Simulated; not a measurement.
# AlNi4Ge: properties of a relaxed candidate

Aim: for this structure of AlNi4Ge, compute bands, density of states and charges, tighten the relaxation and compute its phonons.

Program: an electronic-structure code. Level of theory: DFT PBE, scalar-relativistic, plane waves, PAW. These are calculated values, not measurements.

1 further run of the same task is left out (set aside as unsound or not needed). Runs told in other sessions of the task aren't counted.

### Step 1. The structure to begin with

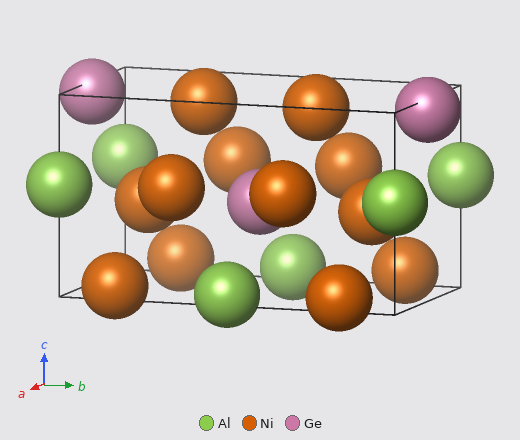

Start, viewed slightly off an axis; aluminium green, nickel orange, germanium pink. Atoms on the faces are drawn again on the opposite ones. The cell drawn here is the conventional one.

Structure file:

```cif
data_structure
_symmetry_space_group_name_H-M 'P 1'
_symmetry_Int_Tables_number 1
_cell_length_a 4.1806
_cell_length_b 4.4206
_cell_length_c 4.4206
_cell_angle_alpha 120.369
_cell_angle_beta 90.000
_cell_angle_gamma 90.000
_cell_volume 70.49
loop_
_atom_site_label
_atom_site_type_symbol
_atom_site_fract_x
_atom_site_fract_y
_atom_site_fract_z
_atom_site_occupancy
Al1 Al 0.00000 0.44422 0.44422 1
Ni1 Ni 0.00000 0.76391 0.09580 1
Ni2 Ni 0.00000 0.09580 0.76391 1
Ni3 Ni 0.50000 0.40468 0.73895 1
Ni4 Ni 0.50000 0.73895 0.40468 1
Ge1 Ge 0.50000 0.05266 0.05266 1
```

It is the end of an earlier relaxation with the same method, from a generated guess; it is a trial structure. At a tolerance of 0.05 Å it has space group Amm2 (No. 38); it has 11.75 Å³/atom, an uncorrected energy of -0.33 eV/atom over the elements.

### Step 2. Static run: bands, density of states and charges

Input file input.yaml:

```yaml
crystal:
  lattice:
    - [4.180620362, 0.0, 0.0]
    - [0.0, 3.8354907164, 2.1979679273]
    - [0.0, -3.8354907164, 2.1979679273]
  atoms:
    - { symbol: Al, position: [0.0, 0.4442238896, 0.4442238896] }
    - { symbol: Ni, position: [0.0, 0.7639131387, 0.0958017071] }
    - { symbol: Ni, position: [0.0, 0.0958017071, 0.7639131387] }
    - { symbol: Ni, position: [0.5, 0.4046798972, 0.7389527746] }
    - { symbol: Ni, position: [0.5, 0.7389527746, 0.4046798972] }
    - { symbol: Ge, position: [0.5, 0.0526558109, 0.0526558109] }
basis:
  ecutwfc: 420
kpoints:
  mp_grid: { grid: [10, 10, 10] }
  band_path:
    path:
      - [[0.0, 0.0, 0.0], [0.0, -0.5, 0.5], [0.0, -0.66790044, 0.33209956]]
      - [[0.0, -0.33209956, -0.33209956], [0.0, 0.0, 0.0], [0.5, 0.0, 0.0], [0.5, -0.33209956, -0.33209956]]
      - [[0.5, -0.66790044, 0.33209956], [0.5, -0.5, 0.5], [0.0, -0.5, 0.5]]
      - [[0.0, 0.0, 0.0], [0.0, -0.5, 0.0], [0.5, -0.5, 0.0], [0.5, 0.0, 0.0], [0.5, -0.5, 0.5]]
    npoints: 14
hamiltonian:
  xc: pbe
scf:
  occupations: { method: gaussian, width: 0.1 }
  n_extra_bands: 15
output:
  forces: true
  stress: true
  eigenvalues: true
  populations: true
  dos: { projected: true, de: 0.02, nscf_kmesh: { grid: [12, 12, 12] } }
  bader: true
  write_density: true
  write_potential: true
  elf: true
  volumetric_format: npy
```

Run with:

```console
$ dft run input.yaml --threads 4 --pin off --max-ram 8192MiB --backend cpu --events-out ev --progress --plain --runs-dir out
```

The log of the run:

```text
Warning: RAYON_NUM_THREADS=4 ignored (pool sized by the plan → 4); use --threads N
scf.n_extra_bands = 15 over 45 filled bands (N_el = 89.0): the run solves 60 bands
Engine: dft, aarch64-unknown-linux-gnu
Pseudopotentials: kind: paw
Pseudopotential: Al, paw, valence charge 3, recommended cutoff 420 eV (normal), Al.paw
Pseudopotential: Ni, paw, valence charge 18, recommended cutoff 420 eV (normal), Ni.paw
Pseudopotential: Ge, paw, valence charge 14, recommended cutoff 420 eV (normal), Ge.paw
Functional definition: PBE
  parameter kappa = 0.804
  parameter beta = 0.06672455060314922
  exchange = pbe_x(kappa = kappa, mu = beta*pi^2/3)
  correlation = pbe_c(beta = beta)
Crystal: 6 atoms, lattice volume = 70.488 Å³
Basis set: ecut = 420 eV, 1387 PW (Γ), exchange–correlation on 60×60×60 points (8 copies of the dense FFT grid, shifted against one another)
Bands: 60, of which v1, the nominal top of the filled ones, is band 45 counted from 1 (44 counted from 0)
Symmetry: 4 space group operations
Space group: Amm2 (ITA 38), of the structure as read, at distance tolerance 4.1e-5 Å
k-points: 186 of 1000 (time reversal used)
Non-local potential: Al, projectors of the file, l = 0: 2, l = 1: 2, l = 2: 1
Non-local potential: Ni, projectors of the file, l = 0: 3, l = 1: 2, l = 2: 3, l = 3: 1
Non-local potential: Ge, projectors of the file, l = 0: 2, l = 1: 2, l = 2: 3, l = 3: 1
PAW form: soft (Blöchl's): semilocal exchange-correlation on the pseudo side does not see the compensation charge
PAW one-centre angular grid: Al, 110 points (default); XC on 64 Gauss nodes
PAW one-centre angular grid: Ni, 590 points (default); XC on 64 Gauss nodes
PAW one-centre angular grid: Ge, 590 points (default); XC on 64 Gauss nodes
Initial density: superposition of atomic densities (neutral atoms: chi_scale 0, normalization atom), corrected by the library's trained network
Initial wavefunctions: pseudopotential atomic-orbital guess
Functional: x = pbe(κ = 0.804, μ = 0.2195149727645171), c = pbe(β = 0.06672455060314922)
SCF iter   1: F=—  HF=-28193.364207 eV  |F-HF|=—  |Δ(HF+E_count)|=         —  Δρ=4.49e-3  dr2=7.96e-3  ethr=1.77e-3  ⟨swp⟩=5.1  Hψ=40592  notcnv=0  defer=458
preconditioner: auto → Kerker (q_TF=auto, 2.836 Å⁻¹)  [metal: Δε(μ)=0.002 eV  Ē_g=14.032 eV  σ=0.100 eV  W_gap=0.01  n_scr=20 (ndim 8)  ℏωp=33.4 eV  f_vac=0.000  D(μ)=3.90/eV (n_scr^D=28)]
SCF iter   2: F=—  HF=-28193.363342 eV  |F-HF|=—  |Δ(HF+E_count)|=   8.66e-4  Δρ=2.20e-3  dr2=2.37e-3  ethr=8.95e-6  ⟨swp⟩=2.0  Hψ=16662  notcnv=0  defer=629
SCF iter   3: F=—  HF=-28193.363295 eV  |F-HF|=—  |Δ(HF+E_count)|=   4.68e-5  Δρ=7.21e-4  dr2=4.43e-4  ethr=2.66e-6  ⟨swp⟩=1.7  Hψ=11866  notcnv=0  defer=629
SCF iter   4: F=—  HF=-28193.363236 eV  |F-HF|=—  |Δ(HF+E_count)|=   5.89e-5  Δρ=1.93e-4  dr2=5.65e-5  ethr=4.97e-7  ⟨swp⟩=2.3  Hψ=13329  notcnv=0  defer=629
SCF iter   5: F=—  HF=-28193.363256 eV  |F-HF|=—  |Δ(HF+E_count)|=   2.00e-5  Δρ=6.80e-5  dr2=3.66e-6  ethr=6.35e-8  ⟨swp⟩=2.0  Hψ=11583  notcnv=0  defer=629
SCF iter   6: F=—  HF=-28193.363255 eV  |F-HF|=—  |Δ(HF+E_count)|=   8.77e-7  Δρ=3.30e-5  dr2=6.84e-7  ethr=4.11e-9  ⟨swp⟩=2.0  Hψ=14759  notcnv=0  defer=629
SCF iter   7: F=-28193.363255 eV  HF=-28193.363255 eV  |F-HF|=1.16e-7  |Δ(HF+E_count)|=   1.74e-7  Δρ=1.09e-5  dr2=5.92e-8  ethr=1.12e-10  ⟨swp⟩=12.6  Hψ=83323  notcnv=0
SCF 1 converged in 7 iterations: F = -28193.363255 eV  dr2 = 5.92e-8
NSCF: frozen V_eff on 158 k-points
NSCF: frozen V_eff on 301 k-points
SCF converged after 7 iterations
Free energy (F): -28193.363255 eV
Harris-Foulkes:  -28193.363255 eV  (|F-HF|=1.16e-7)
Internal energy: -28193.343663 eV  (E = F + TS)
E sigma→0 (E₀):  -28193.353459 eV
Entropy (-TS):   -0.019591 eV (-3.265 meV/atom)
Fermi energy:    16.245271 eV
--- Per-component energies (eV) ---
  E_band       = -1273.699101
  E_kinetic    = 1276.398610
  E_local      = -17749.932702  (includes V_loc(G=0)·N_el)
  E_nonlocal   = 2985.020363
  E_hartree    = 7597.476190
  E_xc         = -456.948502
  E_vxc        = -534.439944  (∫ρ·V_xc dr)
  E_paw        = -9021.415635  (= ΣΔE_a)
  E_vpaw       = -2445.718896  (= ΣTr[D̂ρ^β])
  E_aug_tail   = 0.002128  (compensation charges beyond the density's cutoff)
  E_ewald      = -12823.944116
  E_smearing   = -0.019591  (= −TS)
  E_closure    = -0.000000  (closes the sum)
  Σ components = -28193.363255   (vs F -28193.363255, Δ=0.00e0)
--- Forces (eV/Å), atoms counted from 1 ---
  atom   1  Al     0.00000000     0.00000000    -0.00166040
  atom   2  Ni     0.00000000    -0.00114894    -0.00003295
  atom   3  Ni    -0.00000000     0.00114894    -0.00003295
  atom   4  Ni     0.00000000    -0.00057425     0.00074319
  atom   5  Ni     0.00000000     0.00057425     0.00074319
  atom   6  Ge     0.00000000    -0.00000000     0.00026708
  max |Σ_I F_I| component: 2.72e-5 eV/Å
--- Stress (GPa, compression-positive) ---
        0.014532       0.000000      -0.000000
        0.000000      -0.011760       0.000000
       -0.000000       0.000000       0.033581
  P = ⅓ Tr σ = 0.0121 GPa (0.121 kbar)
--- Band table (eV; the first three rows and the last of 186) ---
  k-point 0: bands = ["-86.7338", "-86.7200", "-86.6909", "-86.6797", "-47.2069", "-47.1982", "-47.1554", "-47.1511", "-47.1355", "-47.1258", "-47.1157", "-47.0996", "-47.0806", "-47.0739", "-47.0693", "-47.0190", "-8.4732", "-8.4615", "-8.4471", "-8.4440", "-8.4410", "4.3304", "10.4966", "11.6544", "11.7210", "12.3919", "12.6642", "13.2753", "13.5414", "13.5466", "13.6811", "13.7042", "14.2850", "14.4941", "14.5970", "14.6195", "14.7182", "14.7359", "14.9838", "15.4540", "15.4640", "15.6022", "15.8107", "16.2739", "17.6914", "17.9707", "17.9869", "18.5492", "18.7479", "19.5648", "22.6584", "23.3126", "24.0360", "24.4843", "24.8723", "25.0495", "25.9686", "27.0521", "27.3952", "27.8918"]
  k-point 1: bands = ["-86.7334", "-86.7203", "-86.6907", "-86.6800", "-47.2060", "-47.1970", "-47.1577", "-47.1524", "-47.1346", "-47.1242", "-47.1155", "-47.1000", "-47.0845", "-47.0713", "-47.0688", "-47.0193", "-8.4730", "-8.4616", "-8.4472", "-8.4440", "-8.4410", "4.4217", "10.3578", "11.5773", "11.7407", "12.3907", "12.6170", "13.2704", "13.4823", "13.5278", "13.6494", "13.7018", "14.3495", "14.4769", "14.5657", "14.5750", "14.7081", "14.8086", "15.0518", "15.4490", "15.4564", "15.5954", "15.9150", "16.2998", "17.0601", "17.4393", "18.2446", "18.7843", "19.1721", "20.5504", "22.0142", "22.7130", "24.1272", "24.2545", "25.1349", "25.5730", "25.6545", "27.1988", "27.7050", "27.9982"]
  k-point 2: bands = ["-86.7326", "-86.7212", "-86.6900", "-86.6806", "-47.2032", "-47.1936", "-47.1634", "-47.1558", "-47.1320", "-47.1203", "-47.1152", "-47.1009", "-47.0905", "-47.0709", "-47.0653", "-47.0200", "-8.4725", "-8.4617", "-8.4477", "-8.4441", "-8.4409", "4.6872", "9.8623", "11.5869", "11.7519", "12.3806", "12.5134", "13.2166", "13.4325", "13.4553", "13.5438", "13.7286", "14.3035", "14.4750", "14.5391", "14.5891", "14.6839", "14.9203", "15.1407", "15.4038", "15.4797", "15.5772", "16.1208", "16.2275", "16.5079", "17.0197", "18.1673", "19.4364", "20.1488", "21.0252", "21.7329", "22.3141", "23.6681", "23.7673", "25.1075", "25.8159", "26.3850", "27.8366", "28.4881", "28.9170"]
  k-point 185: bands = ["-86.7286", "-86.7238", "-86.6880", "-86.6841", "-47.2146", "-47.1797", "-47.1634", "-47.1481", "-47.1341", "-47.1311", "-47.1213", "-47.1000", "-47.0746", "-47.0714", "-47.0607", "-47.0325", "-8.4698", "-8.4633", "-8.4469", "-8.4460", "-8.4405", "6.5180", "9.0870", "10.3682", "11.1028", "12.1994", "12.3216", "12.9049", "13.2411", "13.6680", "13.7145", "13.8340", "13.9301", "14.1201", "14.3404", "14.7756", "14.7845", "15.1601", "15.2532", "15.3107", "15.3363", "15.4625", "15.5201", "15.7998", "15.8739", "16.0990", "16.4635", "18.3541", "19.5352", "25.0780", "25.3694", "25.8706", "26.3804", "26.6889", "26.8351", "27.2002", "27.2822", "27.8078", "28.3741", "29.7100"]
--- Löwdin populations: 6 sites ---
  site symbol       q [e]
     0     Al      3.4763
     1     Ni     17.5927
     2     Ni     17.5927
     3     Ni     17.5781
     4     Ni     17.5781
     5     Ge     14.4450
  spilling = 0.008283 (of n_electrons = 89.000000)
--- Bader charges: 6 sites ---
  site symbol  charge [e]  shift [e]
     0     Al      1.7702     0.0016
     1     Ni     -0.4874     0.0004
     2     Ni     -0.4874     0.0004
     3     Ni     -0.3719     0.0009
     4     Ni     -0.3719     0.0009
     5     Ge     -0.0516     0.0042
  estimated error of the sums over rays = 6.5e-4 e
```

It took 71 s on 4 threads of Arm Neoverse V2, shared host; peak memory 1.1 GiB.

Per atom:

```
atom  Löwdin electrons  Bader charge (e)  Bader volume (Å³)
 Al1              3.48             +1.77                6.2
 Ni2             17.59             -0.49               12.8
 Ni3             17.59             -0.49               12.8
 Ni4             17.58             -0.37               12.3
 Ni5             17.58             -0.37               12.3
 Ge6             14.45             -0.05               14.0
```

The Löwdin counts miss 0.74 of the 89 electrons, which the atomic orbitals do not span, so they are no charges.

From bands.tsv, the levels nearest the Fermi level at the path's corners, in eV from the Fermi level:

| point | band 41 | band 42 | band 43 | band 44 | band 45 | band 46 | band 47 | band 48 |
| --- | --- | --- | --- | --- | --- | --- | --- | --- |
| Γ | -0.78 | -0.64 | -0.43 | 0.03 | 1.45 | 1.73 | 1.74 | 2.30 |
| Y | -0.75 | -0.51 | -0.29 | -0.27 | 0.61 | 1.14 | 1.86 | 1.94 |
| F0 | -0.76 | -0.61 | -0.52 | -0.50 | 1.25 | 1.89 | 2.96 | 3.18 |
| Δ0 | -0.76 | -0.61 | -0.52 | -0.50 | 1.25 | 1.89 | 2.96 | 3.18 |
| Γ | -0.78 | -0.64 | -0.43 | 0.03 | 1.45 | 1.73 | 1.74 | 2.30 |
| Z | -1.13 | -0.44 | -0.44 | 1.69 | 1.76 | 2.17 | 2.28 | 3.06 |
| B0 | -0.99 | -0.64 | -0.58 | -0.41 | -0.37 | -0.36 | -0.32 | 5.63 |
| G0 | -0.99 | -0.64 | -0.58 | -0.41 | -0.37 | -0.36 | -0.32 | 5.63 |
| T | -0.91 | -0.78 | -0.72 | -0.45 | -0.37 | -0.15 | 0.22 | 2.11 |
| Y | -0.75 | -0.51 | -0.29 | -0.27 | 0.61 | 1.14 | 1.86 | 1.94 |
| Γ | -0.78 | -0.64 | -0.43 | 0.03 | 1.45 | 1.73 | 1.74 | 2.30 |
| S | -0.79 | -0.67 | -0.66 | -0.40 | 0.52 | 1.53 | 1.86 | 2.44 |
| R | -0.94 | -0.70 | -0.59 | -0.48 | -0.35 | -0.31 | -0.29 | 2.93 |
| Z | -1.13 | -0.44 | -0.44 | 1.69 | 1.76 | 2.17 | 2.28 | 3.06 |
| T | -0.91 | -0.78 | -0.72 | -0.45 | -0.37 | -0.15 | 0.22 | 2.11 |

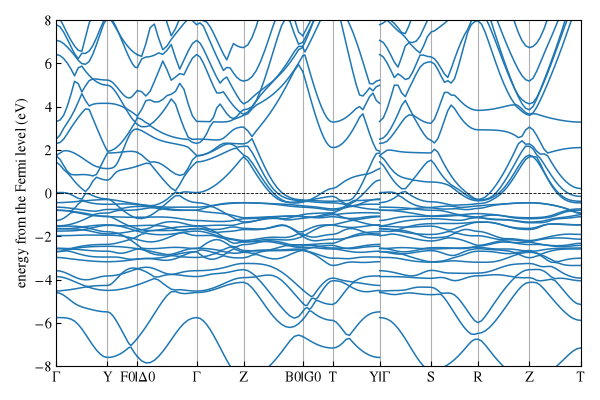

Bands along the path. Deeper bands lie below the window drawn.

Counts of states by energy window (eV from the Fermi level), total and by projection:

```
from  to  total  Al 3p  Ni 4s  Ni 3d  Ge 4p
  -8  -7   1.19   0.09   0.30   0.10   0.32
  -7  -6   1.18   0.15   0.24   0.19   0.31
  -6  -5   1.63   0.24   0.31   0.39   0.47
  -5  -4   2.71   0.35   0.33   1.15   0.69
  -4  -3   5.13   0.51   0.37   3.58   0.52
  -3  -2  10.66   0.30   0.26   9.48   0.25
  -2  -1  12.16   0.26   0.08  11.37   0.19
  -1   0  10.15   0.18   0.13   9.42   0.21
   0   1   2.87   0.29   0.22   1.69   0.31
   1   2   1.66   0.23   0.15   0.64   0.25
   2   3   1.51   0.28   0.18   0.41   0.25
   3   4   1.66   0.26   0.37   0.32   0.23
   4   5   2.37   0.37   0.62   0.34   0.33
   5   6   2.16   0.38   0.52   0.22   0.35
```

A further 44 or so states lie below the table's range.

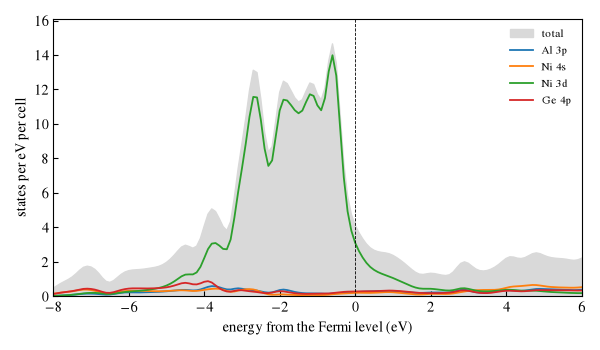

Total and projected density of states, smoothed over about 0.40 eV.

The maps below are laid out on this run's own conventional cell (a, b, c = 4.181, 7.671, 4.396 Å).

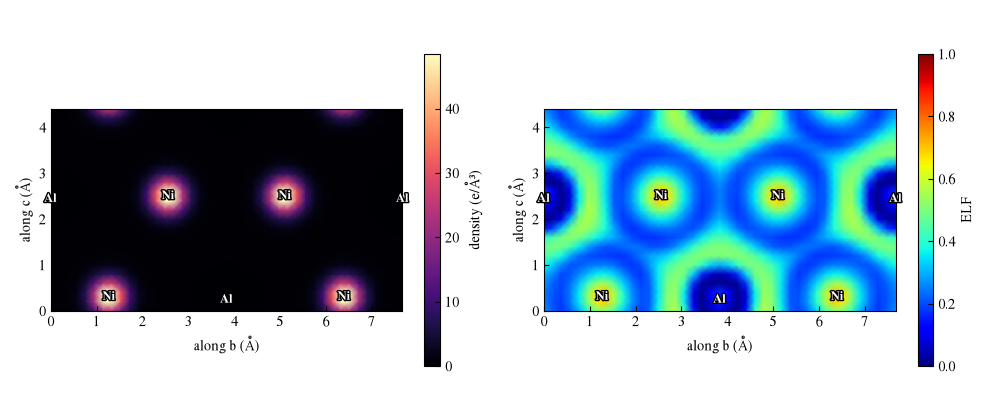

Density (left) and ELF (right) in a lattice plane of the grid's cell (edges 7.67 and 4.40 Å, at 0.000 of the third edge), which holds Al and Ni. Only atoms in the plane are labelled; the density scale stops at 48.47 e/Å³. Both are smooth fields of the valence electrons: close to the nuclei they are not physical.

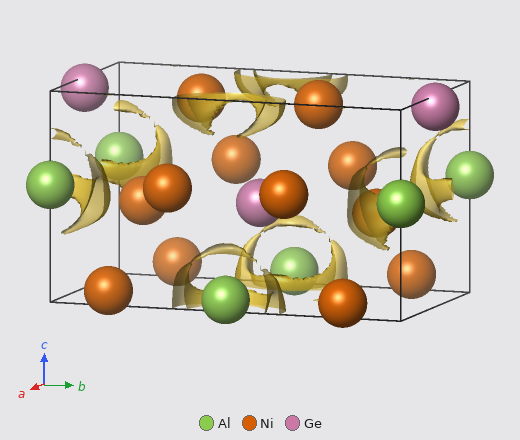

Surface of ELF = 0.50, drawn in one cell.

Maxima of ELF outside the ion cores: 0.56 on the Al–Ni line, 1.0 Å from Al.

### Step 3. The same system, input altered

Input file input.yaml:

```yaml
crystal:
  lattice:
    - [7.90022741, 0.0, 0.0]
    - [0.0, 7.24802691, 4.15355736]
    - [0.0, -7.24802691, 4.15355736]
  atoms:
    - { symbol: Al, position: [0.0, 0.4442238896, 0.4442238896] }
    - { symbol: Ni, position: [0.0, 0.7639131387, 0.0958017071] }
    - { symbol: Ni, position: [0.0, 0.0958017071, 0.7639131387] }
    - { symbol: Ni, position: [0.5, 0.4046798972, 0.7389527746] }
    - { symbol: Ni, position: [0.5, 0.7389527746, 0.4046798972] }
    - { symbol: Ge, position: [0.5, 0.0526558109, 0.0526558109] }
basis:
  ecutwfc: 420
kpoints:
  mp_grid: { grid: [10, 10, 10] }
hamiltonian:
  xc: pbe
scf:
  occupations: { method: gaussian, width: 0.1 }
  max_iter: 50
output:
  forces: true
  eigenvalues: true
  stress: true
```

Run with:

```console
$ dft run input.yaml --threads 4 --pin off --max-ram 8192MiB --backend cpu --events-out ev --progress --plain --runs-dir out
```

The log of the run, shortened:

```text
Warning: RAYON_NUM_THREADS=4 ignored (pool sized by the plan → 4); use --threads N
[...]
[... 5 set-up lines as earlier in the session ...]
[...]
Crystal: 6 atoms, lattice volume = 475.674 Å³
[...]
  atom   3  Ni     0.00000000    -0.12105827     0.02092560
  atom   4  Ni     0.00000000     0.06757537     0.06086857
  atom   5  Ni     0.00000000    -0.06757537     0.06086857
  atom   6  Ge     0.00000000     0.00000000    -0.25757737
[...]
--- Stress (GPa, compression-positive) ---
       -2.535601       0.000000       0.000000
        0.000000      -2.708134       0.000000
        0.000000       0.000000      -2.497627
  P = ⅓ Tr σ = -2.5805 GPa (-25.805 kbar)
--- Band table (eV; the first three rows and the last of 186) ---
[...]
```

Wall time 2.9 min (4 threads of Arm Neoverse V2, shared host); peak memory 3.1 GiB.

### Step 4. Can this result be trusted?

This run ends as converged. That alone doesn't make the input a sound one.

Lengths in bohr were typed where ångström are read, so every distance is 1.89 times too long and the bonds are broken. The shortest distance in the input is 4.67 Å, between atoms 5 (Ni) and 6 (Ge).

The cure: divide the lengths by 1.8897.

| run | ending | energy change | pressure (GPa) | gap (eV) | force (eV/Å) | cycles | time |
| --- | --- | --- | --- | --- | --- | --- | --- |
| step 2 | converged | 0 | 0.0 | 0.00 | 0.00 | 7 | 71 s |
| altered | converged | +4.39 eV/atom | -2.6 | 0.00 | 0.26 | 24 | 2.9 min |

Changing the structure moves the energy by +4.39 eV/atom, and the pressure goes from 0.0 to -2.6 GPa and the largest force goes from 0.00 to 0.26 eV/Å.

[end of part 1 of 3]
